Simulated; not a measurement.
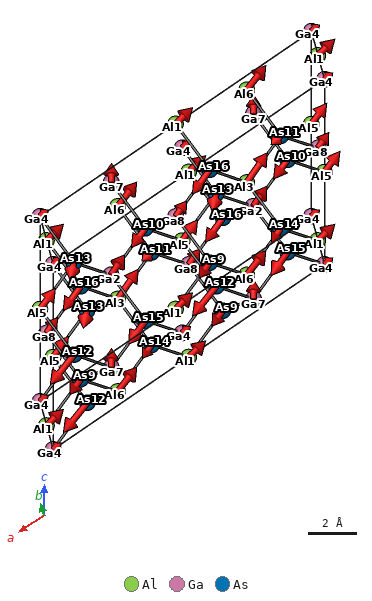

A relaxation of solid AlGaAs₂ (a generated structure, set up in P1) (coarse preliminary run). The starting structure is drawn; red arrows show the displacements (the part carried along by the change of the cell is left out), magnified 100 times.

Style: ball-and-stick. Shown: the larger cell on standard axes (2 times the calculation's cell), from a free direction.

Case: Al and Ga exchanged on 2 pairs of sites drawn at random in a supercell of the crystal, relaxed further on a centred mesh.

All numbers below come from an electronic-structure code, DFT PBE, scalar-relativistic, plane waves, PAW.

Input file:
```yaml
crystal:
  lattice:
    - [4.0819202712, 2.3560534005, -6.541506617]
    - [-0.0002386152, -4.7138972109, -6.5422861798]
    - [-4.0828367656, 2.3563070096, -6.5419784524]
  atoms:
    - { symbol: Al, position: [0.0003705435, 0.502739667, 0.4987981667] }
    - { symbol: Ga, position: [0.5008027346, 0.5022493157, 0.9991271168] }
    - { symbol: Al, position: [0.5015751057, 0.0012695614, 0.5000343031] }
    - { symbol: Ga, position: [0.9997044544, 0.0004507859, 0.9997376525] }
    - { symbol: Al, position: [0.5005475168, 0.0002666468, 0.0012860807] }
    - { symbol: Al, position: [0.0014645639, 0.0021599836, 0.4989691816] }
    - { symbol: Ga, position: [0.0015581885, 0.5006027736, 0.9989234082] }
    - { symbol: Ga, position: [0.5005522702, 0.5012090273, 0.4991782159] }
    - { symbol: As, position: [0.8757671061, 0.3754861288, 0.3739767282] }
    - { symbol: As, position: [0.3754299508, 0.3741307151, 0.8739673298] }
    - { symbol: As, position: [0.3748262248, 0.8762326639, 0.3743481761] }
    - { symbol: As, position: [0.873527213, 0.8753363513, 0.8724168265] }
    - { symbol: As, position: [0.3747879149, 0.8765883022, 0.8738989967] }
    - { symbol: As, position: [0.8746873059, 0.8758720623, 0.3746787845] }
    - { symbol: As, position: [0.8748775457, 0.3753038075, 0.8725773546] }
    - { symbol: As, position: [0.3736900925, 0.3745526674, 0.3739803229] }
  symmetry: { detect: false }
basis:
  ecutwfc: 420
kpoints:
  mp_grid: { grid: [3, 3, 3] }
hamiltonian:
  xc: pbe
scf:
  occupations: { method: gaussian, width: 0.1 }
  lower_state_search: "off"
output:
  forces: true
  stress: true
  eigenvalues: true
relax:
  adjacent_minimum: "off"
  f_tol: 0.04
  max_steps: 25
  cell: { stress_tol: 0.3 }
```

Launched with:
```bash
dft run input.yaml --threads 4 --pin off --max-ram 9216MiB --backend cpu --events-out ev --progress --plain --runs-dir out
```

### What did the optimiser do to the structure, and how much energy did it gain?

The largest move relative to the cell is that of As12, 0.017 Å along [1 0 −1]. By element the largest moves are As 0.017 Å, Al 0.016 Å, Ga 0.011 Å. The drawn cell changes at constant volume: a 13.908 → 14.049 Å (+1.0 %), b 8.164 → 8.115 Å (−0.6 %), c 8.063 → 8.111 Å (+0.6 %), β 124.4° → 125.2°. Near-neighbour distances that change, for instance: Al1–As9 2.464 → 2.476 Å, Ga7–As15 2.475 → 2.485 Å, Ga2–As10 2.477 → 2.486 Å, Al3–As11 2.469 → 2.478 Å. Within 0.06 Å the space group is Cc at the start and Ima2 at the end; at a tighter tolerance small leftover displacements or strains of the cell lower it. After 2 accepted moves (3 points after the start) the energy has fallen by 29.0 meV per cell of the calculation. Largest force component: 0.039 eV/Å at the start, 0.028 eV/Å at the end. The pressure goes from 0.00 to −0.01 GPa. The SCF was repeated once at an unchanged geometry on a basis and grid sized afresh for the cell, which shifted the energy by 0.1 meV per cell of the calculation at most. The run took 110 s on 4 threads of Intel(R) Xeon(R) Processor @ 2.50GHz (Skylake/Cascade Lake), on a shared host, peak memory 1.4 GiB.
